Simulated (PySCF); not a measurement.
# C2 (SMILES [C]#[C]): levels of theory compared

Wanted: a comparison of 6 runs (CCSDT/STO-3G, NEVPT2(2,2)/STO-3G, NEVPT2(8,8)/STO-3G, CISD/STO-3G, UCCSD(T)/STO-3G, FCI/STO-3G) of C2. 

The results are computed with PySCF 2.14.0.

13 further runs of the same task are left out: 4 that didn't finish, 9 set aside as unsound or not needed.

## (1) The structure to begin with

C2 has 2 atoms, charge 0, and is taken as a singlet. SMILES: `[C]#[C]`. The C1–C2 distance was set to 1.741 Å, away from the relaxed value.

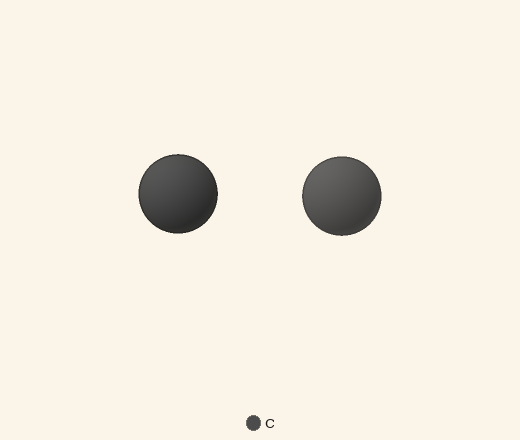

Viewed from a chosen angle; carbon dark grey.

## (2) The energy at CCSDT/STO-3G (run 1)

calc.py reads:

```python
from pyscf import gto, cc

molecule = gto.M(
    atom='''
C      0.000000     0.000000    -1.096684
C      0.000000     0.000000     2.193518
''',
    charge=0,
    verbose=3,
    basis='sto-3g',
    max_memory=1860,
    unit='bohr',
)

calc0 = molecule.RHF()
calc0.conv_tol = 1e-10
calc0.kernel()
if not calc0.converged:
    calc0 = calc0.newton().run(calc0.mo_coeff, calc0.mo_occ)

mycc = cc.CCSDT(calc0, frozen=2)
mycc.kernel()
e_final = mycc.e_tot
print('E = %.10f Eh' % e_final)
```

Run with:

```console
$ OMP_NUM_THREADS=1 python calc.py
```

What it wrote:

```text
converged SCF energy = -74.3460078132359
_make_eris_incore_RCCSDT

WARN: A large `blksize` is being used, which may cause large memory consumption
      for storing contraction intermediates. If memory is sufficient, consider using
      `pyscf.cc.rccsdt_highm.RCCSDT` instead.

WARN: A large `blksize_oovv` is being used, which may cause large memory consumption
      for storing contraction intermediates. If memory is sufficient, consider using
      `pyscf.cc.rccsdt_highm.RCCSDT` instead.

WARN: A large `blksize_oooo` is being used, which may cause large memory consumption
      for storing contraction intermediates. If memory is sufficient, consider using
      `pyscf.cc.rccsdt_highm.RCCSDT` instead.

RCCSDT converged
E(RCCSDT) = -74.53727949477741   E_corr = -0.1912716815415261
E_corr(same-spin) = -0.0141743754804932
E_corr(oppo-spin) = -0.177097306061033
E = -74.5372794948 Eh
```

It took 1.1 s on 1 thread of Arm Neoverse V1, shared host; peak memory 0.12 GiB.

## (3) The energy at NEVPT2(2,2)/STO-3G (run 2)

job.py reads:

```python
import numpy
from pyscf import gto, scf, mp, mcscf, mrpt

molecule = gto.Mole()
molecule.atom = 'C 0.000000 0.000000 -0.580340; C 0.000000 0.000000 1.160760'
molecule.max_memory = 1860
molecule.charge = 0
molecule.verbose = 3
molecule.basis = 'sto-3g'
molecule.build()

mf = molecule.RHF()
mf.conv_tol = 1e-10
mf.kernel()
if not mf.converged:
    mf = mf.newton().run(mf.mo_coeff, mf.mo_occ)

pt = mp.MP2(scf.addons.convert_to_uhf(mf)).run()
noons, natorbs = mcscf.addons.make_natural_orbitals(pt)
print('natural occupations', numpy.round(noons[:40], 4))
cas = mcscf.CASSCF(mf, 2, 2)
cas.fix_spin_(ss=0.0)
cas.natorb = True
cas.kernel(natorbs)
e_pt2 = mrpt.NEVPT(cas).kernel()
energy = cas.e_tot + e_pt2
print('Final energy', energy)
```

Run with:

```console
$ OMP_NUM_THREADS=1 python job.py
```

What it wrote:

```text
converged SCF energy = -74.3460077821168
E(UMP2) = -74.4993635890633  E_corr = -0.153355806946578
E(SCS-UMP2) = -74.5061308083902  E_corr = -0.160123026273392
natural occupations [2.     2.     1.9858 1.9812 1.9319 1.8446 0.1608 0.0685 0.0148 0.0124]
CASSCF energy = -74.4422773950658
CASCI E = -74.4422773950658  E(CI) = -1.00659787314915  S^2 = 0.0000000
Sr    (-1)',   E = -0.00000000000000
Si    (+1)',   E = -0.00000000000000
Sijrs (0)  ,   E = -0.03941464019267
Sijr  (+1) ,   E = -0.00000000000000
Srsi  (-1) ,   E = -0.00000000000000
Srs   (-2) ,   E = -0.00013326049812
Sij   (+2) ,   E = -0.00111418033091
Sir   (0)' ,   E = -0.01677606365048
Nevpt2 Energy = -0.057438144672181
Final energy -74.499715539738
```

It took 0.81 s on 1 thread of Arm Neoverse V1, shared host; peak memory 0.12 GiB.

Run 3 isn't shown in full; the table further down has it.

## (4) A single-point energy at CISD/STO-3G (run 4)

job.py reads:

```python
from pyscf import gto, ci

mol = gto.M(
    atom='C 0.000000 0.000000 -0.580340; C 0.000000 0.000000 1.160760',
    max_memory=1860,
    charge=0,
    verbose=3,
    spin=0,
    basis='sto-3g',
)

calc0 = mol.RHF()
calc0.conv_tol = 1e-10
calc0.kernel()
if not calc0.converged:
    calc0 = calc0.newton().run(calc0.mo_coeff, calc0.mo_occ)

cisd = ci.CISD(calc0, frozen=2)
cisd.kernel()
e_final = cisd.e_tot
print(f'total energy: {e_final:.8f} hartree')
```

Run with:

```console
$ OMP_NUM_THREADS=1 python job.py
```

What it wrote:

```text
converged SCF energy = -74.3460077821168
E(RCISD) = -74.51531175475503  E_corr = -0.1693039726382593
total energy: -74.51531175 hartree
```

It took 0.83 s on 1 thread of Arm Neoverse V1, shared host; peak memory 0.12 GiB.

Run 5 isn't shown in full; the table further down has it.

## (5) A single-point energy at FCI/STO-3G (run 6)

input.py reads:

```python
from pyscf import gto, scf, mcscf
from pyscf import fci

mol = gto.Mole()
mol.atom = '''
C      0.000000     0.000000    -1.096684
C      0.000000     0.000000     2.193518
'''
mol.spin = 0
mol.charge = 0
mol.unit = 'bohr'
mol.max_memory = 1860
mol.verbose = 4
mol.basis = 'sto-3g'
mol.build()

mf = scf.RHF(mol)
mf.conv_tol = 1e-10
mf.kernel()
if not mf.converged:
    mf = mf.newton().run(mf.mo_coeff, mf.mo_occ)

cas = mcscf.CASCI(mf, mf.mo_coeff.shape[-1] - 2, (mol.nelec[0] - 2, mol.nelec[1] - 2))  # full CI above the frozen core
cas.fcisolver = fci.direct_spin0.FCI(mol)  # even spin states alone
cas.kernel()
print('<S^2> = %.4f' % cas.fcisolver.spin_square(cas.ci, cas.ncas, cas.nelecas)[0])
e_tot = cas.e_tot
print('E(%s) = %.9f' % ('FCI', e_tot))
```

Run with:

```console
$ OMP_NUM_THREADS=1 python input.py
```

What it wrote:

```text
PySCF version 2.14.0

[INPUT] num. atoms = 2
[INPUT] num. electrons = 12
[INPUT] charge = 0
[INPUT] spin (= nelec alpha-beta = 2S) = 0
[INPUT] symmetry False subgroup None
[INPUT] Mole.unit = bohr
[INPUT] Symbol           X                Y                Z      unit          X                Y                Z       unit  Magmom
[INPUT]  1 C      0.000000000000   0.000000000000  -0.580340180381 AA    0.000000000000   0.000000000000  -1.096684000000 Bohr   0.0
[INPUT]  2 C      0.000000000000   0.000000000000   1.160759737343 AA    0.000000000000   0.000000000000   2.193518000000 Bohr   0.0

nuclear repulsion = 10.9415774472206
number of shells = 6
number of NR pGTOs = 30
number of NR cGTOs = 10
basis = sto-3g
ecp = {}

******** <class 'pyscf.scf.hf.RHF'> ********
method = RHF
initial guess = minao
damping factor = 0
level_shift factor = 0
DIIS = <class 'pyscf.scf.diis.CDIIS'>
diis_start_cycle = 1
diis_space = 8
diis_damp = 0
SCF conv_tol = 1e-10
SCF conv_tol_grad = None
SCF max_cycles = 50
direct_scf = True
direct_scf_tol = 1e-13
Set gradient conv threshold to 1e-05
Initial guess from minao.
init E= -73.8392994347024

WARN: HOMO -0.0231284445977745 == LUMO -0.0231284445977744

cycle= 1 E= -74.3440801396541  delta_E= -0.505  |g|= 0.0596  |ddm|= 2.14
  HOMO = -0.216321477236827  LUMO = 0.16271502613302  gap/eV = 10.31411
cycle= 2 E= -74.3458552201125  delta_E= -0.00178  |g|= 0.0156  |ddm|= 0.12
  HOMO = -0.220144333788135  LUMO = 0.158892169581713  gap/eV = 10.31411
cycle= 3 E= -74.3460075680239  delta_E= -0.000152  |g|= 0.000608  |ddm|= 0.0454
  HOMO = -0.220249446977216  LUMO = 0.158787056392631  gap/eV = 10.31411
cycle= 4 E= -74.3460078132293  delta_E= -2.45e-07  |g|= 3.2e-06  |ddm|= 0.0019
  HOMO = -0.2202514505182  LUMO = 0.158785052851647  gap/eV = 10.31411
cycle= 5 E= -74.3460078132358  delta_E= -6.54e-12  |g|= 2.38e-10  |ddm|= 9.77e-06
  HOMO = -0.220251450363553  LUMO = 0.158785053006295  gap/eV = 10.31411
Extra cycle  E= -74.3460078132359  delta_E= -4.26e-14  |g|= 6.68e-11  |ddm|= 5.2e-10
converged SCF energy = -74.3460078132359

******** <class 'pyscf.mcscf.casci.CASCI'> ********
CAS (4e+4e, 8o), ncore = 2, nvir = 0
natorb = False
canonicalization = True
sorting_mo_energy = False
******** <class 'pyscf.fci.direct_spin0.FCISolver'> ********
max. cycles = 100
conv_tol = 1e-10
davidson only = False
linear dependence = 1e-14
level shift = 0.001
max iter space = 12
nroots = 1
pspace_size = 400
spin = None
Density matrix diagonal elements [1.96240626 1.94154106 1.92476309 0.88738014 0.88738014 0.16248851
 0.16248851 0.07155228]
CASCI converged
CASCI E = -74.5398221331016  E(CI) = -15.4298914147091  S^2 = 0.0000000
<S^2> = 0.0000
E(FCI) = -74.539822133
```

Wall time 0.89 s (1 thread of Arm Neoverse V1, shared host); peak memory 0.12 GiB.

## (6) All runs side by side

```csv
run,level,frozen core orbitals,active selection,energy (Eh),dipole moment (D) of the reference,HOMO energy (eV),LUMO energy (eV),wall time
1,CCSDT/STO-3G,2,–,-74.537279,0.00,-5.99,4.32,1.1 s
2,"NEVPT2(2,2)/STO-3G",–,mp2 natural orbitals,-74.499716,0.00,-5.99,4.32,0.81 s
3,"NEVPT2(8,8)/STO-3G",–,mp2 natural orbitals,-74.540144,0.00,-5.99,4.32,2.4 s
4,CISD/STO-3G,2,–,-74.515312,0.00,-5.99,4.32,0.83 s
5,UCCSD(T)/STO-3G,2,–,-74.554525,0.00,-8.60,5.50,1.3 s
6,FCI/STO-3G,2,–,-74.539822,0.00,-5.99,4.32,0.89 s
```

## (7) Results

| quantity | value |
| --- | --- |
| run 6: total energy | -74.53982 Eh |
| run 6: dipole moment (Hartree–Fock density) | 0.00 D |
| run 6: HOMO energy (Hartree–Fock orbitals) | -5.99 eV |
| run 6: LUMO energy (Hartree–Fock orbitals) | 4.32 eV |
| run 6: HOMO–LUMO gap (Hartree–Fock orbitals) | 10.31 eV |
| run 6: correlation energy (2 core orbitals frozen) | -193.8 mEh |

In words: Against full CI in this basis: CCSDT +2.5 mEh; CISD +24.5 mEh; UCCSD(T) -14.7 mEh. In runs 1, 2, 3, 4, 5, 6 the basis is minimal, so the values are rough. Spin contamination of the reference: run 5 ⟨S²⟩ = 1.89. Where it is this large, the reference is a mixture of spin states, and values that rest on it are in doubt. All runs together took 7.3 s, the longest 2.4 s.
